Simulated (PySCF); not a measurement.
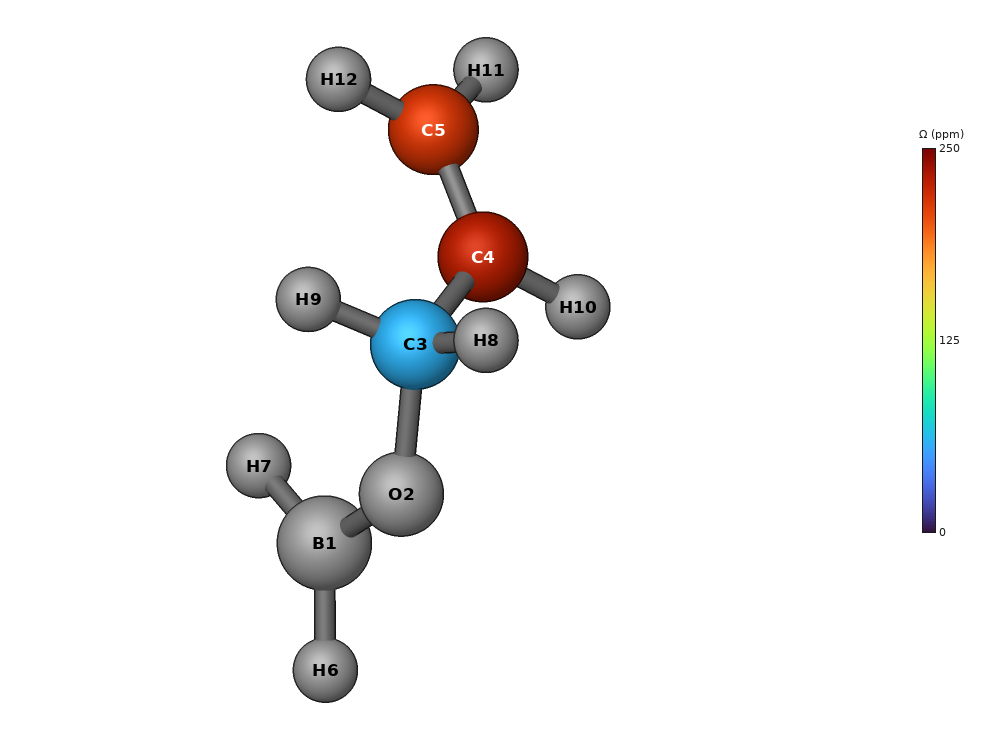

The C atoms are coloured by the span of their shielding tensor. Geometry: a distorted geometry made from a computed GFN2-xTB structure, not a minimum. Method: GIAO PBE0/pcSseg-1 NMR shielding, non-relativistic, gas phase (PySCF 2.14.0). Principal shieldings σ11 ≤ σ22 ≤ σ33, span Ω = σ33 − σ11, skew κ = 3(σiso − σ22)/Ω.

Give the shielding tensors of the C atoms.

| atom | σ11 | σ22 | σ33 | σiso | Ω | κ |
| --- | --- | --- | --- | --- | --- | --- |
| C3 | 87.7 | 98.3 | 146.9 | 110.9 | 59.2 | 0.64 |
| C4 | −78.2 | 47.6 | 150.2 | 39.9 | 228.5 | −0.10 |
| C5 | −50.9 | 74.0 | 164.0 | 62.4 | 214.9 | −0.16 |

Shieldings and span in ppm.

Time and hardware: the PBE0/pcSseg-1 NMR shielding run behind this (12 atoms in its input) needed 17 s on one thread of Arm Neoverse N1, with a peak memory of 0.53 GiB. The host was shared, so the time is rough.
